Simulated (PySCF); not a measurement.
# UM06-2X/STO-3G run of CH2N (SMILES C=[N])

Aim: the vertical doublet–quartet gap of CH2N at UM06-2X/STO-3G, from 2 runs. Input form: a Python script.

The results are computed with PySCF 2.14.0.

9 further runs of the same task are left out: 1 that didn't finish, 8 set aside as unsound or not needed.

## Step 1: The system as given

The species is CH2N (4 atoms), meant as a doublet with charge 0. As SMILES, `C=[N]`. The coordinates come from a GFN2-xTB relaxation.

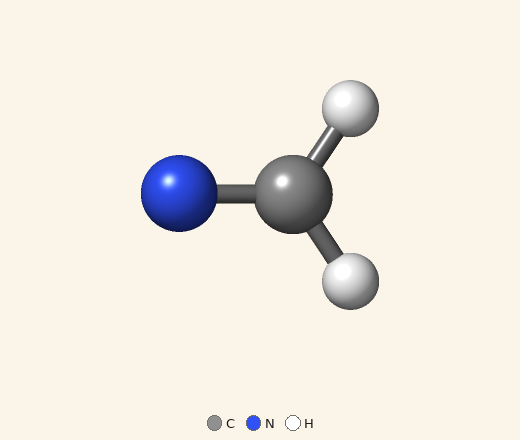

Viewed from a chosen angle; carbon grey, nitrogen blue, hydrogen white.

## Step 2: A single-point energy at UM06-2X/STO-3G

Contents of job.py:

```python
from pyscf import gto, dft

mol = gto.M(
    atom='''
C      0.002710     0.001910    -0.000060
N      0.728320     0.589110     0.775720
H     -0.865040     0.458820    -0.492030
H      0.134020    -1.049840    -0.283630
''',
    spin=1,
    basis='sto-3g',
    max_memory=1860,
    verbose=3,
)

mf = dft.UKS(mol)
mf.xc = 'm06-2x'
mf.conv_tol = 1e-10
mf.grids.level = 5
mf.kernel()
if not mf.converged:
    mf = mf.newton().run(mf.mo_coeff, mf.mo_occ)

e_final = mf.e_tot
print('E = %.10f Eh' % e_final)
```

Started as:

```
$ OMP_NUM_THREADS=1 python job.py
```

Log:

```text
converged SCF energy = -92.750029032753  <S^2> = 0.76444292  2S+1 = 2.0143911
E = -92.7500290328 Eh
```

It took 4.2 s on 1 thread of Arm Neoverse V1, shared host; peak memory 0.19 GiB.

## Step 3: The quartet, same level

Contents of run.py:

```python
from pyscf import gto, dft

system = gto.M(
    atom='''
C      0.002710     0.001910    -0.000060
N      0.728320     0.589110     0.775720
H     -0.865040     0.458820    -0.492030
H      0.134020    -1.049840    -0.283630
''',
    basis='sto-3g',
    verbose=4,
    spin=3,
    max_memory=1860,
)

calc0 = dft.UKS(system, xc='m06-2x')
calc0.conv_tol = 1e-10
calc0.grids.level = 5
calc0.kernel()
if not calc0.converged:
    calc0 = calc0.newton().run(calc0.mo_coeff, calc0.mo_occ)

etot = calc0.e_tot
print('E = %.10f Eh' % etot)
```

Started as:

```
$ OMP_NUM_THREADS=1 python run.py
```

Log:

```text
PySCF version 2.14.0

[INPUT] num. atoms = 4
[INPUT] num. electrons = 15
[INPUT] charge = 0
[INPUT] spin (= nelec alpha-beta = 2S) = 3
[INPUT] symmetry False subgroup None
[INPUT] Mole.unit = angstrom
[INPUT] Symbol           X                Y                Z      unit          X                Y                Z       unit  Magmom
[INPUT]  1 C      0.002710000000   0.001910000000  -0.000060000000 AA    0.005121157798   0.003609376898  -0.000113383567 Bohr   0.0
[INPUT]  2 N      0.728320000000   0.589110000000   0.775720000000 AA    1.376325331043   1.113256557243   1.465898349348 Bohr   0.0
[INPUT]  3 H     -0.865040000000   0.458820000000  -0.492030000000 AA   -1.634688686794   0.867044140473  -0.929801945070 Bohr   0.0
[INPUT]  4 H      0.134020000000  -1.049840000000  -0.283630000000 AA    0.253261095214  -1.983910074613  -0.535983020710 Bohr   0.0

nuclear repulsion = 28.0211444761638
number of shells = 8
number of NR pGTOs = 36
number of NR cGTOs = 12
basis = sto-3g
ecp = {}

[... 35 lines left out ...]
WARN: HOMO 0.0730890120289656 >= LUMO -0.322163977707086
[... 46 lines left out ...]
converged SCF energy = -92.5172207057061  <S^2> = 3.7522944  2S+1 = 4.001147
E = -92.5172207057 Eh
```

Wall time 4.2 s (1 thread of Arm Neoverse V1, shared host); peak memory 0.18 GiB.

## Step 4: Summary of results

At UM06-2X/STO-3G:

| quantity | value |
| --- | --- |
| doublet: total energy | -92.75003 Eh |
| doublet: dipole moment | 1.87 D |
| doublet: HOMO energy (highest over α and β) | -6.99 eV |
| doublet: LUMO energy (lowest over α and β) | 1.59 eV |
| doublet: ⟨S²⟩ | 0.764 |
| quartet: total energy | -92.51722 Eh |
| quartet: dipole moment | 1.73 D |
| quartet: HOMO energy (highest over α and β) | -3.12 eV |
| quartet: LUMO energy (lowest over α and β) | -1.37 eV |
| quartet: ⟨S²⟩ | 3.752 |
| vertical energy of the quartet above the doublet | 6.335 eV |

**Reading.** At this shape the quartet lies 6.34 eV (146 kcal/mol) above the doublet. In a minimal basis such a difference can be off by several eV, whatever the method. Mulliken charges (quartet) run from -0.13 on N2 to +0.10 on H3.
